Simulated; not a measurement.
```yaml
crystal:
  periodic: [false, false, false]
  atoms:
    - {symbol: B, position_ang: [-0.832900, 0.347500, -0.854300]}
    - {symbol: Al, position_ang: [0.730200, -0.010200, 0.758000]}
    - {symbol: I, position_ang: [1.406100, -2.228700, 1.303600]}
    - {symbol: H, position_ang: [-1.344000, -0.436200, -1.407900]}
    - {symbol: H, position_ang: [-1.073500, 1.482400, -1.201700]}
    - {symbol: H, position_ang: [1.305100, 1.133200, 1.430300]}
basis:
  gaussian: {orbitals: def2-TZVPP}
hamiltonian: {xc: {name: LC-wPBE}}
output: {forces: true}
```

Geometry: atoms displaced at random (about 0.07 Å) from a stationary point of GFN2-xTB.

Work out the structure from the coordinates.

Formula AlBH₃I. As SMILES it reads `[BH2][AlH][I]`. Among its groups: B–H bond. Coordination: 1 B trigonal planar; 1 Al trigonal planar.

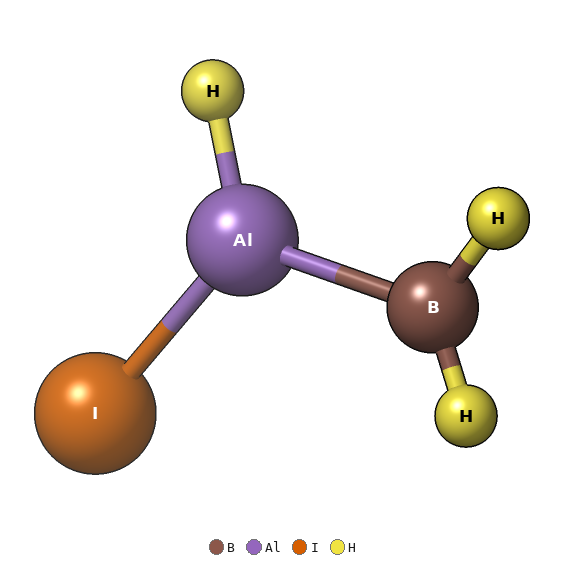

(Drawn from a calculation with the program.)

The LC-wPBE/def2-TZVPP run behind this (6 atoms in its input) needed 1.3 s of wall time on 4 threads (processor not recorded). The program was a development build.
